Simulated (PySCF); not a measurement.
## Geometry relaxation, with input and output: PH$_{2}$

PH$_{2}$, multiplicity 2, computed with CAM-B3LYP/6-31G*, UKS (PySCF 2.14.0).

The geometry comes from this level: GFN2-xTB. Figures and captions count atoms from 1; the log counts them from 0 in places.

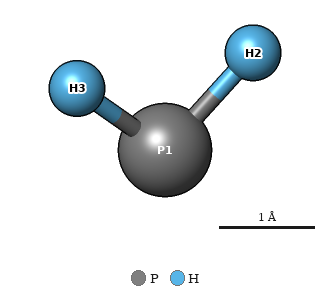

The structure as given in the input (ball-and-stick view, seen at a tilt; atoms are numbered from 1 in the order of the input).

## Results in brief

- outcome: converged
- total energy: −342.483799 hartree
- basis functions: 22
- ⟨S²⟩: 0.754
- dipole moment: 0.92 D
- hardware: 1 thread of Arm Neoverse V1, 24 GiB of memory available, shared host
- wall time: 11 s
- peak memory: 0.3 GiB

## The input (run.py)
```python
from pyscf import gto, dft
from pyscf.geomopt.geometric_solver import kernel as optimise

mol = gto.M(
    atom=[
    ('P', (0.514470, -0.302750, 0.252680)),
    ('H', (0.111510, 1.027360, 0.172420)),
    ('H', (-0.625980, -0.724620, -0.425100)),
],
    max_memory=1860,
    basis='6-31g*',
    verbose=3,
    spin=1,
)

myscf = dft.UKS(mol)
myscf.xc = 'cam-b3lyp'
myscf = myscf.density_fit(auxbasis='def2-universal-jkfit')
myscf.conv_tol = 1e-10
myscf.grids.level = 4
converged, mol_eq = optimise(myscf, maxsteps=60, convergence_set='GAU_TIGHT')
print('converged:', converged)
print(mol_eq.tostring())

myscf.reset(mol_eq)
mol = mol_eq
myscf.kernel()
if not myscf.converged:
    myscf = myscf.newton().run(myscf.mo_coeff, myscf.mo_occ)
e_tot = myscf.e_tot
print('E(%s) = %.9f' % ('CAM-B3LYP', e_tot))
```

Launch command:
```bash
OMP_NUM_THREADS=1 python run.py
```

## Log
```
#|     Arguments passed to driver run_optimizer():      |#
convergence_set           GAU_TIGHT
customengine              <pyscf.geomopt.geometric_solver.PySCFEngine object>
maxiter                   60
----------------------------------------------------------
Custom engine selected.
Bonds will be generated from interatomic distances less than 1.20 times sum of covalent radii
9 internal coordinates being used (instead of 9 Cartesians)
Internal coordinate system (atoms numbered from 1):
Distance 1-2
Distance 1-3
Angle 2-1-3
Translation-X 1-3
Translation-Y 1-3
Translation-Z 1-3
Rotation-A 1-3
Rotation-B 1-3
Rotation-C 1-3
<class 'geometric.internal.Distance'> : 2
<class 'geometric.internal.Angle'> : 1
<class 'geometric.internal.TranslationX'> : 1
<class 'geometric.internal.TranslationY'> : 1
<class 'geometric.internal.TranslationZ'> : 1
<class 'geometric.internal.RotationA'> : 1
<class 'geometric.internal.RotationB'> : 1
<class 'geometric.internal.RotationC'> : 1
> ===== Optimization Info: ====
> Job type: Energy minimization
> Maximum number of optimization cycles: 60
> Initial / maximum trust radius (Angstrom): 0.100 / 0.300
> Convergence Criteria:
> Will converge when all 5 criteria are reached:
>  |Delta-E| < 1.00e-06
>  RMS-Grad  < 1.00e-05
>  Max-Grad  < 1.50e-05
>  RMS-Disp  < 4.00e-05
>  Max-Disp  < 6.00e-05
> === End Optimization Info ===

Geometry optimization cycle 1
Cartesian coordinates (Angstrom)
 Atom        New coordinates             dX        dY        dZ
   P   0.514470  -0.302750   0.252680    0.000000  0.000000  0.000000
   H   0.111510   1.027360   0.172420   -0.000000  0.000000  0.000000
   H  -0.625980  -0.724620  -0.425100    0.000000  0.000000  0.000000

WARN: Mole.unit (angstrom) is changed to Bohr

WARN: HOMO -0.212862310828154 >= LUMO -0.212862310828154

converged SCF energy = -342.482933717332  <S^2> = 0.75394899  2S+1 = 2.0039451
--------------- DFUKS_Scanner gradients ---------------
         x                y                z
0 P    -0.0148760963     0.0087504103    -0.0073067226
1 H     0.0033461546    -0.0140925386     0.0003382977
2 H     0.0115299841     0.0053421909     0.0069683124
----------------------------------------------
cycle 1: E = -342.482933717  dE = -342.483  norm(grad) = 0.0277706
Step    0 : Gradient = 1.603e-02/1.874e-02 (rms/max) Energy = -342.4829337173
Hessian Eigenvalues: 5.00000e-02 5.00000e-02 5.00000e-02 ... 1.60000e-01 2.26550e-01 2.26556e-01

Geometry optimization cycle 2
Cartesian coordinates (Angstrom)
 Atom        New coordinates             dX        dY        dZ
   P   0.522434  -0.307431   0.256593    0.007964 -0.004681  0.003913
   H   0.119526   1.058209   0.180189    0.008016  0.030849  0.007769
   H  -0.641961  -0.750790  -0.436778   -0.015981 -0.026170 -0.011678
converged SCF energy = -342.483791250094  <S^2> = 0.75396681  2S+1 = 2.0039629
--------------- DFUKS_Scanner gradients ---------------
         x                y                z
0 P     0.0002071719    -0.0001219210     0.0001018516
1 H     0.0002345021     0.0008637120     0.0002228336
2 H    -0.0004417220    -0.0007417751    -0.0003247943
----------------------------------------------
cycle 2: E = -342.48379125  dE = -0.000857533  norm(grad) = 0.00133028
Step    1 : Displace = 2.741e-02/3.281e-02 (rms/max) Trust = 1.000e-01 (=) Grad = 7.680e-04/9.224e-04 (rms/max) E (change) = -342.4837912501 (-8.575e-04) Quality = 0.908
Hessian Eigenvalues: 5.00000e-02 5.00000e-02 5.00000e-02 ... 1.61543e-01 2.26553e-01 2.38614e-01

Geometry optimization cycle 3
Cartesian coordinates (Angstrom)
 Atom        New coordinates             dX        dY        dZ
   P   0.524183  -0.308457   0.257452    0.001749 -0.001026  0.000859
   H   0.116709   1.054117   0.178190   -0.002817 -0.004092 -0.001999
   H  -0.640892  -0.745673  -0.435635    0.001069  0.005117  0.001143
converged SCF energy = -342.483799130655  <S^2> = 0.75397006  2S+1 = 2.0039661
--------------- DFUKS_Scanner gradients ---------------
         x                y                z
0 P     0.0001395208    -0.0000821886     0.0000685981
1 H    -0.0000620605     0.0000590393    -0.0000282179
2 H    -0.0000774884     0.0000231775    -0.0000404687
----------------------------------------------
cycle 3: E = -342.483799131  dE = -7.88056e-06  norm(grad) = 0.000217346
Step    2 : Displace = 4.552e-03/5.353e-03 (rms/max) Trust = 1.414e-01 (+) Grad = 1.255e-04/1.759e-04 (rms/max) E (change) = -342.4837991307 (-7.881e-06) Quality = 0.960
Hessian Eigenvalues: 5.00000e-02 5.00000e-02 5.00000e-02 ... 1.80501e-01 2.22497e-01 2.26553e-01

Geometry optimization cycle 4
Cartesian coordinates (Angstrom)
 Atom        New coordinates             dX        dY        dZ
   P   0.523910  -0.308294   0.257319   -0.000273  0.000163 -0.000134
   H   0.116927   1.054240   0.178327    0.000218  0.000122  0.000137
   H  -0.640837  -0.745959  -0.435636    0.000055 -0.000287 -0.000001
converged SCF energy = -342.483799208449  <S^2> = 0.75396949  2S+1 = 2.0039656
--------------- DFUKS_Scanner gradients ---------------
         x                y                z
0 P     0.0000013554    -0.0000009111     0.0000007323
1 H    -0.0000003323     0.0000009622    -0.0000002374
2 H    -0.0000010524    -0.0000000238    -0.0000005859
----------------------------------------------
cycle 4: E = -342.483799208  dE = -7.77946e-08  norm(grad) = 2.39735e-06
Step    3 : Displace = 3.085e-04/3.455e-04 (rms/max) Trust = 2.000e-01 (+) Grad = 1.384e-06/1.790e-06 (rms/max) E (change) = -342.4837992084 (-7.779e-08) Quality = 1.007
Hessian Eigenvalues: 4.99975e-02 5.00000e-02 5.00000e-02 ... 1.79804e-01 2.21604e-01 2.26553e-01

Geometry optimization cycle 5
Cartesian coordinates (Angstrom)
 Atom        New coordinates             dX        dY        dZ
   P   0.523910  -0.308291   0.257319   -0.000000  0.000003  0.000000
   H   0.116924   1.054239   0.178328   -0.000004 -0.000000  0.000001
   H  -0.640832  -0.745963  -0.435635    0.000005 -0.000004  0.000001
converged SCF energy = -342.483799208459  <S^2> = 0.75396948  2S+1 = 2.0039656
--------------- DFUKS_Scanner gradients ---------------
         x                y                z
0 P    -0.0000000363    -0.0000000828     0.0000000332
1 H     0.0000001315     0.0000000218    -0.0000000620
2 H    -0.0000001251     0.0000000889    -0.0000000627
----------------------------------------------
cycle 5: E = -342.483799208  dE = -9.32232e-12  norm(grad) = 2.41631e-07
```

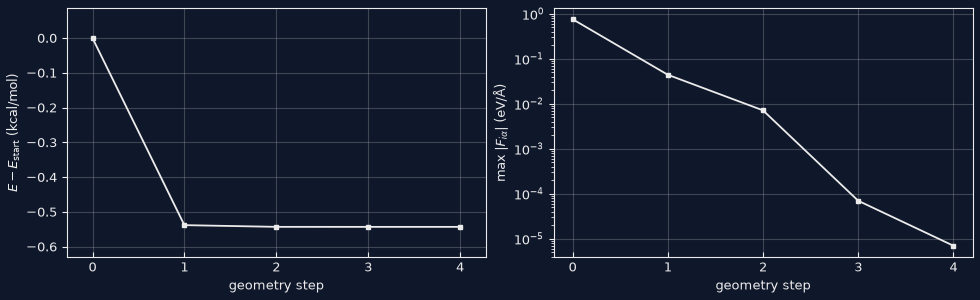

Progress of the relaxation, step by step (steps are counted from 0).

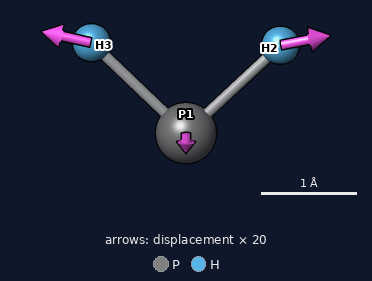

The starting structure with the displacements as pink arrows, magnified 20 times (ball-and-stick view, seen at a tilt). The two geometries are laid on each other by the best rigid fit. Over 4 geometry steps the energy falls by 0.54 kcal/mol. Largest force component: 0.76 eV/Å at the start, under 0.0001 eV/Å at the end. The largest moves after the best rigid fit, 0.028 Å, are those of H2 and H3. By element the largest moves are H 0.028 Å, P 0.012 Å. Distances before and after: P1–H2 1.392 → 1.424 Å. (Atoms are counted from 1 in the order of the input.)

```
Step    4 : Displace = 1.764e-06/2.492e-06 (rms/max) Trust = 2.828e-01 (+) Grad = 1.395e-07/1.658e-07 (rms/max) E (change) = -342.4837992085 (-9.322e-12) Quality = 1.141
Hessian Eigenvalues: 4.99975e-02 5.00000e-02 5.00000e-02 ... 1.79804e-01 2.21604e-01 2.26553e-01
Converged! =D

converged: True
P           0.52391012       -0.30829051        0.25731897
H           0.11692360        1.05423946        0.17832832
H          -0.64083184       -0.74596316       -0.43563481

WARN: HOMO -0.211331388847336 >= LUMO -0.211331388847335

converged SCF energy = -342.483799208458  <S^2> = 0.7539695  2S+1 = 2.0039656
E(CAM-B3LYP) = -342.483799208
```

## Trajectory as extended XYZ (Å, eV, eV/Å), 5 frames, from step=0 to step=4
```
3
Properties=species:S:1:pos:R:3:forces:R:3 step=0 energy=-9319.43539
P     0.5145   -0.3028    0.2527    0.7650  -0.4500   0.3757
H     0.1115    1.0274    0.1724   -0.1721   0.7247  -0.0174
H    -0.6260   -0.7246   -0.4251   -0.5929  -0.2747  -0.3583
3
Properties=species:S:1:pos:R:3:forces:R:3 step=1 energy=-9319.45873
P     0.5224   -0.3074    0.2566   -0.0107   0.0063  -0.0052
H     0.1195    1.0582    0.1802   -0.0121  -0.0444  -0.0115
H    -0.6420   -0.7508   -0.4368    0.0227   0.0381   0.0167
3
Properties=species:S:1:pos:R:3:forces:R:3 step=2 energy=-9319.45894
P     0.5242   -0.3085    0.2575   -0.0072   0.0042  -0.0035
H     0.1167    1.0541    0.1782    0.0032  -0.0030   0.0015
H    -0.6409   -0.7457   -0.4356    0.0040  -0.0012   0.0021
3
Properties=species:S:1:pos:R:3:forces:R:3 step=3 energy=-9319.45894
P     0.5239   -0.3083    0.2573   -0.0001   0.0000   0.0000
H     0.1169    1.0542    0.1783    0.0000   0.0000   0.0000
H    -0.6408   -0.7460   -0.4356    0.0001   0.0000   0.0000
3
Properties=species:S:1:pos:R:3:forces:R:3 step=4 energy=-9319.45894
P     0.5239   -0.3083    0.2573    0.0000   0.0000   0.0000
H     0.1169    1.0542    0.1783    0.0000   0.0000   0.0000
H    -0.6408   -0.7460   -0.4356    0.0000   0.0000   0.0000
```
